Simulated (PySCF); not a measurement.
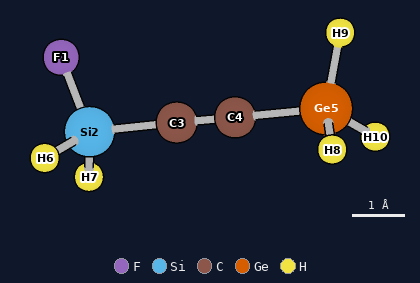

Figure 1. The structure (ball-and-stick view, seen at a tilt; atoms are numbered from 1 in the order of the input). Sticks mark near contacts. Bond lengths as drawn: C–C 1.22 Å, C–Ge 1.91 Å, C–Si 1.83 Å, F–Si 1.62 Å, Ge–H 1.53 Å and H–Si 1.49 Å.

## C$_{2}$H$_{5}$FGeSi: a changed input and its effect

System: C$_{2}$H$_{5}$FGeSi, SMILES F[SiH2]C#[C][GeH3].
Method of the first run: GIAO PBE0/pcSseg-1 NMR shielding, non-relativistic, gas phase (PySCF 2.14.0).

The geometry comes from this level: PBE0-D3(BJ)/def2-SVP. Text and figures count atoms from 1; the logs count them from 0 in places.

### Input file, the first run
```
{"job": {"kind": "nmr", "xc": "PBE0", "basis": "pcSseg-1"}, "charge": 0, "multiplicity": 1}
F      3.360896    -1.360681     0.818752
Si     2.459097    -1.337146    -0.530491
C      0.809142    -0.663833    -0.133705
C     -0.302090    -0.214698     0.113633
Ge    -2.028588     0.487982     0.513926
H      3.136247    -0.461994    -1.521597
H      2.329312    -2.732479    -1.023681
H     -2.398920     1.507953    -0.571145
H     -1.965102     1.162683     1.890273
H     -3.034537    -0.670700     0.526365
```

The first line tells a small driver script what to run in PySCF; the rest is the geometry in Å.

Hardware: 1 CPU thread, shared host.

### Output (the first run)
```
coarse grid: 41848 points
cycle   1  E = -2544.6210412754  dE = -3.945e-01  |g| = 1.030e+00  |ddm| = 3.320e+00
cycle   2  E = -2544.5442159103  dE =  7.683e-02  |g| = 1.212e+00  |ddm| = 1.415e+00
cycle   3  E = -2544.7218229508  dE = -1.776e-01  |g| = 1.597e-01  |ddm| = 8.932e-01
cycle   4  E = -2544.7249036268  dE = -3.081e-03  |g| = 6.841e-02  |ddm| = 1.358e-01
cycle   5  E = -2544.7254806838  dE = -5.771e-04  |g| = 3.042e-02  |ddm| = 5.937e-02
cycle   6  E = -2544.7257056943  dE = -2.250e-04  |g| = 4.551e-03  |ddm| = 2.146e-02
cycle   7  E = -2544.7257102728  dE = -4.579e-06  |g| = 7.526e-04  |ddm| = 4.412e-03
final grid: 85848 points
cycle   8  E = -2544.7256648189  dE =  1.898e-08  |g| = 8.543e-04  |ddm| = 1.984e-03
cycle   9  E = -2544.7256644682  dE =  3.507e-07  |g| = 1.483e-03  |ddm| = 1.931e-03
cycle  10  E = -2544.7256649777  dE = -5.095e-07  |g| = 3.354e-04  |ddm| = 1.154e-03
cycle  11  E = -2544.7256650058  dE = -2.813e-08  |g| = 6.131e-05  |ddm| = 2.869e-04
cycle  12  E = -2544.7256650066  dE = -7.226e-10  |g| = 7.854e-06  |ddm| = 5.065e-05
converged SCF energy = -2544.7256650066

GIAO shielding tensors (ppm)
atom      isotropic    diamagn.    paramagn.     s11        s22        s33       span
  0 F      386.907     467.504     -80.596    356.994    383.613    420.114     63.120
  1 Si     385.043     878.662    -493.619    334.698    368.606    451.827    117.130
  2 C       69.371     261.993    -192.622    -34.024    -26.271    268.409    302.433
  3 C       67.099     273.831    -206.732    -28.023    -26.457    255.778    283.801
  4 Ge    1609.010    2754.912   -1145.902   1586.847   1589.803   1650.380     63.533
  5 H       26.246      28.486      -2.240     23.069     24.880     30.790      7.721
  6 H       26.245      27.896      -1.651     23.070     24.876     30.788      7.718
  7 H       26.990      27.349      -0.359     20.571     22.471     37.928     17.357
  8 H       26.931      27.271      -0.340     20.524     22.457     37.811     17.287
  9 H       26.976      27.029      -0.053     20.537     22.458     37.932     17.395
```

For the second run the input was changed thus:
```diff
-"basis": "pcSseg-1"
+"basis": "pcSseg-2"
+"pop": false
```

What does this change do to the results?

The total energy of the second run is 238.2 kcal/mol lower, which measures the change of settings and not a stability. The LUMO goes from −1.07 to −1.15 eV. Of all shieldings, the largest change is that of Si2, by −6.5 ppm. The number of SCF iterations is the same. The basis functions go from 141 to 284.

### Output (the second run)
```
coarse grid: 41848 points
cycle   1  E = -2544.9922552422  dE = -4.208e-01  |g| = 1.189e+00  |ddm| = 2.582e+00
cycle   2  E = -2544.8817822274  dE =  1.105e-01  |g| = 1.492e+00  |ddm| = 1.541e+00
cycle   3  E = -2545.1012443889  dE = -2.195e-01  |g| = 1.631e-01  |ddm| = 9.592e-01
cycle   4  E = -2545.1038618920  dE = -2.618e-03  |g| = 9.264e-02  |ddm| = 1.279e-01
cycle   5  E = -2545.1050623697  dE = -1.200e-03  |g| = 2.848e-02  |ddm| = 6.580e-02
cycle   6  E = -2545.1052534689  dE = -1.911e-04  |g| = 6.646e-03  |ddm| = 2.397e-02
cycle   7  E = -2545.1052620358  dE = -8.567e-06  |g| = 1.078e-03  |ddm| = 4.085e-03
final grid: 85848 points
cycle   8  E = -2545.1053151122  dE =  3.542e-10  |g| = 1.253e-03  |ddm| = 2.806e-03
cycle   9  E = -2545.1053142437  dE =  8.685e-07  |g| = 2.271e-03  |ddm| = 2.292e-03
cycle  10  E = -2545.1053153738  dE = -1.130e-06  |g| = 4.944e-04  |ddm| = 1.647e-03
cycle  11  E = -2545.1053154292  dE = -5.542e-08  |g| = 7.220e-05  |ddm| = 4.659e-04
cycle  12  E = -2545.1053154301  dE = -9.195e-10  |g| = 9.603e-06  |ddm| = 5.247e-05
converged SCF energy = -2545.1053154301

GIAO shielding tensors (ppm)
atom      isotropic    diamagn.    paramagn.     s11        s22        s33       span
  0 F      381.585     466.562     -84.977    352.042    382.300    410.413     58.371
  1 Si     378.558     875.554    -496.996    331.089    361.264    443.321    112.232
  2 C       66.109     259.074    -192.964    -39.109    -30.249    267.685    306.795
  3 C       63.151     261.285    -198.134    -33.857    -31.955    255.265    289.121
  4 Ge    1608.501    2756.092   -1147.591   1584.657   1587.646   1653.199     68.542
  5 H       26.162      28.923      -2.761     23.155     24.932     30.401      7.246
  6 H       26.161      28.241      -2.080     23.154     24.929     30.399      7.245
  7 H       26.963      28.635      -1.673     20.584     22.412     37.891     17.307
  8 H       26.914      28.451      -1.537     20.561     22.430     37.751     17.189
  9 H       26.952      28.165      -1.213     20.548     22.411     37.895     17.347
```

### The two runs side by side

| quantity | the first run | the second run |
| --- | --- | --- |
| outcome | converged | converged |
| total energy (hartree) | −2544.725665 | −2545.105315 |
| HOMO (eV) | −8.31 | −8.30 |
| LUMO (eV) | −1.07 | −1.15 |
| dipole moment (D) | 2.08 | 2.08 |
| shielding of F1 (ppm) | 386.9 | 381.6 |
| shielding of Si2 (ppm) | 385.0 | 378.6 |
| shielding of C3 (ppm) | 69.4 | 66.1 |
| shielding of C4 (ppm) | 67.1 | 63.2 |
| shielding of Ge5 (ppm) | 1609.0 | 1608.5 |
| shielding of H6 (ppm) | 26.2 | 26.2 |
| shielding of H7 (ppm) | 26.2 | 26.2 |
| SCF iterations | 12 | 12 |
| basis functions | 141 | 284 |
| wall time (shared host) | 20 s | 56 s |

For both runs: Spin–orbit coupling is left out, which matters for the heavy atoms.
